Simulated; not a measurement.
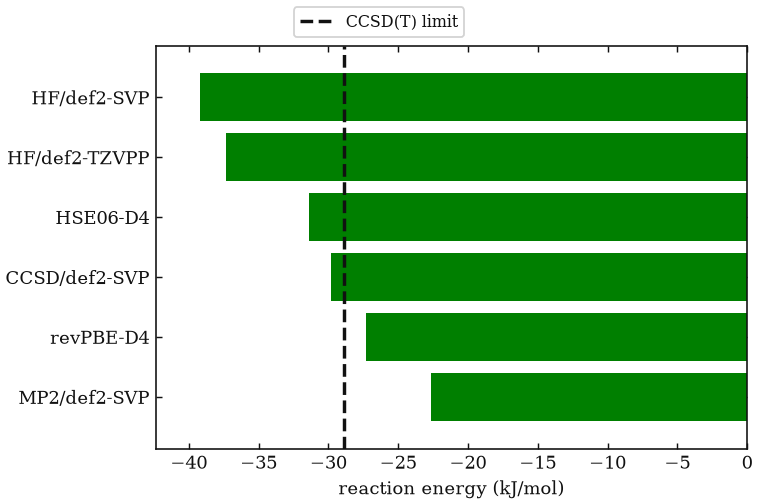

Electronic reaction energy of CH₆BGa (B[CH2][GaH2]) + CH₆Sn ([CH3][SnH3]) → CH₇GaSn ([CH3][SnH2][GaH2]) + CH₅B (BC) (SMILES in brackets) at several levels (functionals in def2-TZVPP unless a basis is named), isolated molecules at PBE0-D4 triple-zeta geometries, minima by their frequencies, no zero-point or thermal terms. The line is frozen-core CCSD(T) at the basis limit (MP2 extrapolated from triple and quadruple zeta, plus CCSD(T) less MP2 in a smaller set). The distance of HF/def2-SVP, CCSD/def2-SVP and MP2/def2-SVP to the limit includes basis error. Core potentials past Kr. The limit lies 5.7 kJ/mol from CCSD(T)/def2-TZVPP, so the line itself is uncertain by a part of that.

> What range do the values span, the line included?

From −39.2 kJ/mol (HF/def2-SVP) to −22.7 kJ/mol (MP2/def2-SVP).

> Give the values.

| level | kJ/mol | less CCSD(T) limit |
| --- | --- | --- |
| HF/def2-SVP | −39.2 | −10.4 |
| HF/def2-TZVPP | −37.4 | −8.5 |
| HSE06-D4 | −31.4 | −2.5 |
| CCSD/def2-SVP | −29.8 | −0.9 |
| revPBE-D4 | −27.3 | 1.6 |
| MP2/def2-SVP | −22.7 | 6.2 |
| CCSD(T) limit | −28.9 | 0.0 |

Note: no scalar relativity up to krypton; outer-core shells are correlated without core-valence functions, which makes the correlated values less sure; spin-orbit coupling is left out, and with Sn it can shift these values.
